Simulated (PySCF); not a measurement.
**Run report: C₇H₉N, NMR shielding calculation**

C₇H₉N (1-cyclopentenylacetonitrile), SMILES N#CCC1=CCCC1, computed with GIAO PBE0/pcSseg-1 NMR shielding, non-relativistic, gas phase (PySCF 2.14.0).

The geometry comes from this level: GFN2-xTB. Figures and captions count atoms from 1; the log counts them from 0 in places.

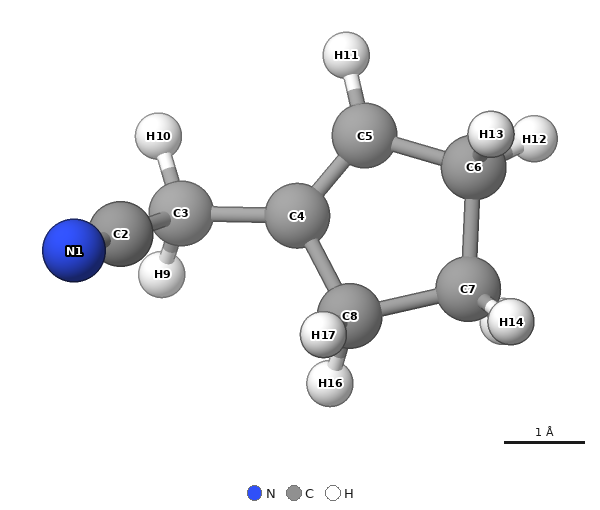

*The input geometry (ball-and-stick view, seen at a tilt; atoms are numbered from 1 in the order of the input).*

Bond lengths as drawn: C–C 1.32 to 1.54 Å, C–H 1.08 to 1.10 Å and C–N 1.14 Å.

Key numbers:

- outcome: converged
- total energy: −326.448654 hartree
- HOMO: −7.30 eV
- LUMO: 0.03 eV
- dipole moment: 3.98 D
- isotropic shielding, N: −31.2 ppm
- isotropic shielding, C: 45.3 to 165.7 ppm
- isotropic shielding, H: 25.9 to 29.7 ppm
- hardware: 1 CPU thread, shared host
- wall time: 38 s
- peak memory: 0.82 GiB

Input:
```
{"job": {"kind": "nmr", "xc": "PBE0", "basis": "pcSseg-1"}, "charge": 0, "multiplicity": 1}
N      2.942577     1.994918    -0.835304
C      2.542652     1.050486    -0.330867
C      2.012171    -0.134813     0.298540
C      0.512226    -0.116468     0.240805
C     -0.328903    -0.012811     1.257929
C     -1.757698     0.011177     0.807756
C     -1.675986    -0.391835    -0.675525
C     -0.208658    -0.172183    -1.078337
H      2.405663    -1.007666    -0.234164
H      2.356970    -0.164864     1.335591
H     -0.062394     0.067438     2.298173
H     -2.383781    -0.667974     1.387982
H     -2.165197     1.018902     0.928657
H     -2.361446     0.183120    -1.294841
H     -1.931241    -1.446774    -0.782563
H      0.168363    -0.970527    -1.720095
H     -0.072317     0.771905    -1.613647
```

The first line tells a small driver script what to run in PySCF; the rest is the geometry in Å.

Launch command:
```bash
OMP_NUM_THREADS=1 python <driver script> task.json out
```

What the program printed:
```
coarse grid: 14248 points
cycle   1  E = -326.3321280356  dE =  1.164e+00  |g| = 5.137e-01  |ddm| = 3.793e+00
cycle   2  E = -326.1873743160  dE =  1.448e-01  |g| = 9.714e-01  |ddm| = 1.258e+00
cycle   3  E = -326.3948796084  dE = -2.075e-01  |g| = 1.615e-01  |ddm| = 8.082e-01
cycle   4  E = -326.4006389033  dE = -5.759e-03  |g| = 4.802e-02  |ddm| = 1.630e-01
cycle   5  E = -326.4011533012  dE = -5.144e-04  |g| = 1.041e-02  |ddm| = 5.314e-02
cycle   6  E = -326.4011769912  dE = -2.369e-05  |g| = 2.960e-03  |ddm| = 1.129e-02
cycle   7  E = -326.4011786818  dE = -1.691e-06  |g| = 1.265e-03  |ddm| = 3.365e-03
final grid: 137800 points
cycle   8  E = -326.4486372241  dE = -3.972e-05  |g| = 7.893e-03  |ddm| = 4.267e-02
cycle   9  E = -326.4486317760  dE =  5.448e-06  |g| = 9.249e-03  |ddm| = 1.669e-02
cycle  10  E = -326.4486535139  dE = -2.174e-05  |g| = 1.012e-03  |ddm| = 9.283e-03
cycle  11  E = -326.4486537394  dE = -2.254e-07  |g| = 3.261e-04  |ddm| = 1.165e-03
cycle  12  E = -326.4486537629  dE = -2.353e-08  |g| = 1.032e-04  |ddm| = 3.598e-04
cycle  13  E = -326.4486537652  dE = -2.303e-09  |g| = 3.127e-05  |ddm| = 9.474e-05
cycle  14  E = -326.4486537653  dE = -1.354e-10  |g| = 1.900e-05  |ddm| = 3.331e-05
```

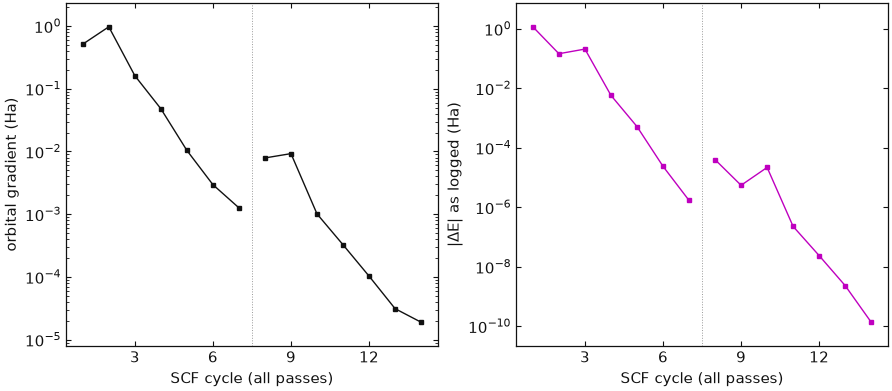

*Convergence of the self-consistent field: orbital gradient and size of the energy change against the SCF cycle. The dotted line marks the change from a coarse to the final integration grid.*

The first 7 cycles use a coarse grid, the final grid takes over at cycle 8, and the field converges after 14 cycles in all.

```
converged SCF energy = -326.4486537653

GIAO shielding tensors (ppm)
atom      isotropic    diamagn.    paramagn.     s11        s22        s33       span
  0 N      -31.213     339.511    -370.724   -203.275   -187.817    297.455    500.730
  1 C       65.609     260.073    -194.463    -49.438    -46.658    292.925    342.362
  2 C      165.740     244.230     -78.490    151.626    166.117    179.477     27.851
  3 C       45.326     263.522    -218.196    -61.896     65.269    132.605    194.501
  4 C       48.732     252.973    -204.241    -49.857     64.118    131.936    181.793
  5 C      149.353     249.151     -99.797    124.144    153.238    170.677     46.533
  6 C      160.932     247.625     -86.693    132.858    174.452    175.486     42.628
  7 C      148.242     246.917     -98.675    120.985    151.894    171.847     50.862
  8 H       28.806      27.063       1.742     24.857     27.344     34.215      9.358
  9 H       28.444      27.547       0.897     23.851     27.894     33.589      9.738
 10 H       25.850      33.146      -7.296     24.194     25.021     28.335      4.142
 11 H       29.182      29.689      -0.507     24.730     27.122     35.694     10.964
 12 H       29.041      30.114      -1.073     25.043     26.904     35.176     10.133
 13 H       29.603      29.904      -0.301     25.159     27.610     36.040     10.881
 14 H       29.714      30.365      -0.651     24.337     28.257     36.547     12.210
 15 H       29.507      31.244      -1.737     24.711     28.939     34.872     10.161
 16 H       28.688      31.640      -2.952     23.896     28.563     33.603      9.707
```

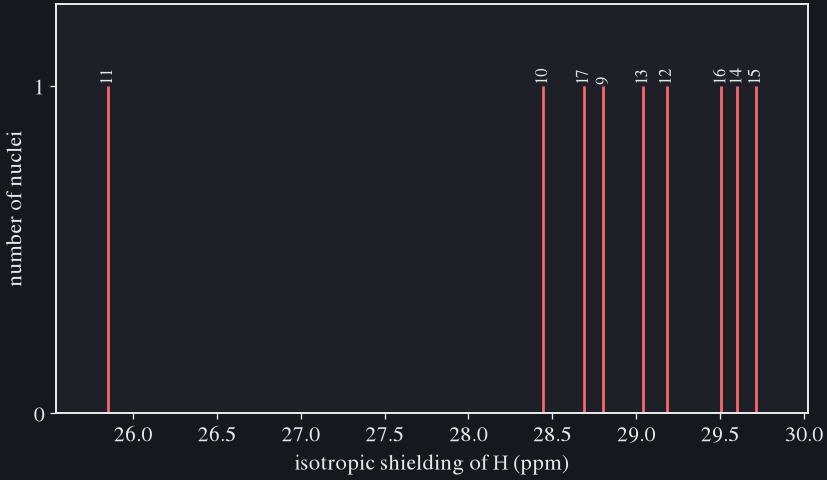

*Isotropic shieldings of the hydrogen nuclei in this fixed geometry, labelled by atom number; shielding grows to the right, so chemical shift grows to the left.*

The least shielded is H11 (25.9 ppm), the most shielded H15 (29.7 ppm).

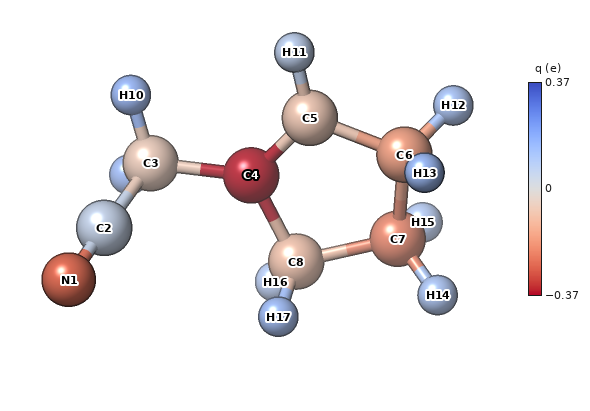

*Mulliken charges, as the colour of each atom (ball-and-stick view, seen at a tilt; atoms are numbered from 1 in the order of the input; Mulliken charges depend strongly on the basis).*

By element: N −0.25, C −0.35 to +0.05 and H +0.07 to +0.17 e.

Hardware: one thread of Intel Xeon Platinum 8223CL. The machine was shared with other jobs.
